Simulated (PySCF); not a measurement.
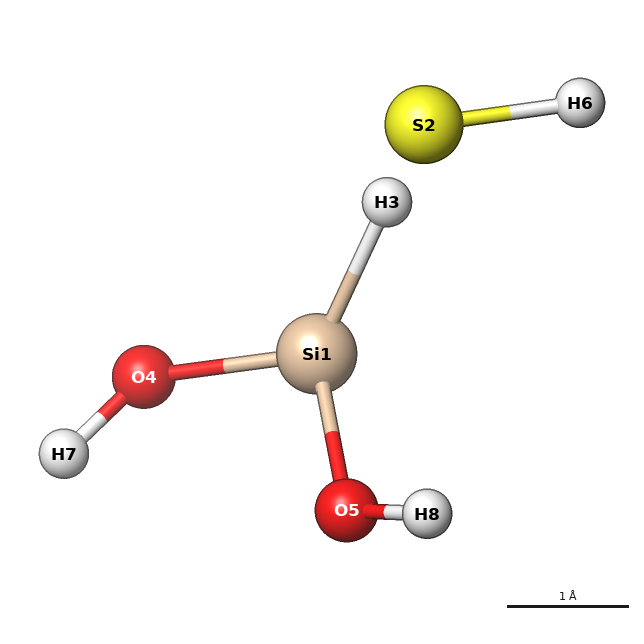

Source: calculation with PySCF.

The atoms are numbered. Geometry: start.

Give the bond lengths.

| bond | length (Å) |
| --- | --- |
| Si1–H3 | 1.471 |
| Si1–O4 | 1.595 |
| Si1–O5 | 1.611 |
| S2–H6 | 1.328 |
| O4–H7 | 0.962 |
| O5–H8 | 0.955 |

The PBE0-D4/def2-SVP run behind this (8 atoms in its input) needed 1.8 min (wall time) on 4 threads of Intel Xeon at 2.5 GHz. The host was shared with other jobs.
